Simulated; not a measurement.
# CH7GeNS: energies of removing a hydrogen from a Python script

Wanted for CH7GeNS: energies of removing a hydrogen. SMILES: C[NH][GeH2][SH].

Program: an electronic-structure code through its Python package. Level of theory: PBE0/def2-SVP. These are calculated values, not measurements.

## (1) The system

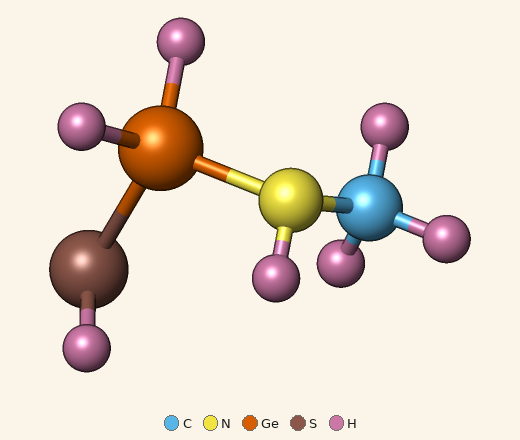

The structure that the script starts from, seen from a chosen angle (carbon blue, nitrogen yellow, germanium orange, sulfur brown, hydrogen pink).

ch7gens.xyz, read by the script:

```xyz
11

C    -1.48760   -0.29890    0.29370
N    -0.66640    0.46930   -0.63640
Ge    1.00650    0.78310    0.14240
S     2.11410   -1.13180    0.34810
H    -1.64880    0.27700    1.23010
H    -2.47940   -0.49200   -0.16650
H    -1.01260   -1.27660    0.52930
H    -0.50140   -0.12280   -1.48230
H     1.81820    1.74430   -0.76260
H     0.82040    1.43020    1.53880
H     2.03700   -1.38200   -1.03450
```

## (2) Script

Input file bde_ch7gens.py:

```python
"""X-H bond energies of CH7GeNS without relaxation."""

import dft as az

BASIS = "def2-SVP"
XC = "pbe0"


def energy_of(molecule, charge=0, unpaired=0):
    calc = molecule.calculation().basis(gaussian=BASIS).functional(XC)
    if charge:
        calc = calc.charge(charge)
    if unpaired:
        calc = calc.spin("collinear", total=unpaired)
    report = calc.run(threads=1, pin="off").report
    if report["published_state_doubts"]:
        print("  doubts:", report["published_state_doubts"])
    return report["free_energy_ev"]

def without(molecule, index):
    rest = az.Crystal.molecule()
    for i, site in enumerate(molecule.cartesian_sites):
        if i != index:
            rest = rest.atom(site.symbol, site.position_ang)
    return rest


def main() -> None:
    system = az.Crystal.molecule_from_extxyz("ch7gens.xyz")

    whole = energy_of(system, 0)
    hydrogen = energy_of(az.Crystal.molecule().atom("H", (0, 0, 0)), 0, 1)
    print(f"E(molecule) = {whole:.5f} eV, E(H) = {hydrogen:.5f} eV")
    for index in [6, 7, 9]:
        radical = energy_of(without(system, index), 0, 1)
        print(f"H{index}: homolysis {(radical + hydrogen - whole):.3f} eV")
        anion = energy_of(without(system, index), -1)
        print(f"H{index}: loss of a proton {(anion - whole):.3f} eV")


if __name__ == "__main__":
    main()
```

## (3) The run

Launch:

```console
python bde_ch7gens.py
```

Output:

```text
E(molecule) = -69968.81143 eV, E(H) = -13.61361 eV
H6: homolysis 4.419 eV
H6: loss of a proton 18.865 eV
H7: homolysis 4.448 eV
H7: loss of a proton 17.119 eV
H9: homolysis 3.782 eV
H9: loss of a proton 16.312 eV
```

It took 54 s on 1 thread of Arm Neoverse V1, shared host; peak memory 0.4 GiB.

## (4) What the script built

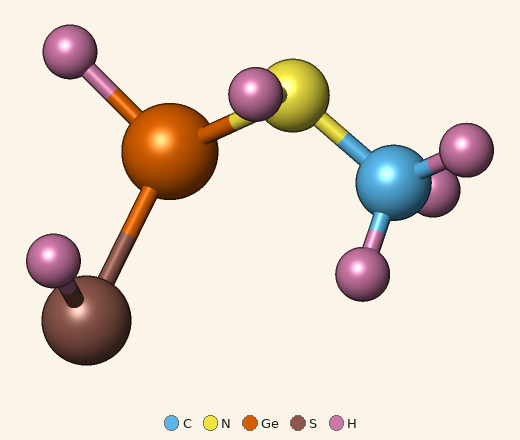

The system of run 8 as the script built it (10 atoms; carbon blue, nitrogen yellow, germanium orange, sulfur brown, hydrogen pink).

## (5) The engine's runs

The 8 runs, in the order started:

```
run              system  unpaired or total moment  energy (eV)  <S²>  SCF cycles  CPU time (s)
  1             CH7GeNS                   not set  -69968.8114  0.00          17           5.6
  2                   H                         1     -13.6136  0.75           6          0.04
  3             CH6GeNS                         1  -69950.7784  0.75          20           9.5
  4  CH6GeNS, charge -1                   not set  -69949.9460  0.00          20           5.6
  5             CH6GeNS                         1  -69950.7495  0.75          30            12
  6  CH6GeNS, charge -1                   not set  -69951.6924  0.00          17           5.1
  7             CH6GeNS                         1  -69951.4162  0.75          21            10
  8  CH6GeNS, charge -1                   not set  -69952.4993  0.00          17           5.2
```

Totals carry meaning only in balanced differences at one level of theory.

## (6) Summary of results

```
                                              quantity                          value
weakest bond to hydrogen among those tried (homolysis)  H9 (counted from 0), 3.782 eV
            easiest loss of a proton among those tried                  H9, 16.312 eV
                                         runs compared                              8
```

What this shows: Atoms are numbered as in the script, from 0. The fragments aren't relaxed and zero-point energy is left out, so these aren't bond dissociation enthalpies. Losing a bare proton in the gas phase costs far more than homolysis, as charges must be parted. All 8 runs converged, in 6 to 30 cycles. Notes:
- The geometry is a force-field or estimated start, not a minimum of this method, and the basis set is short of its limit. All parts are taken at fixed geometry, without zero-point energy.
- Anions want diffuse functions, which this basis lacks.
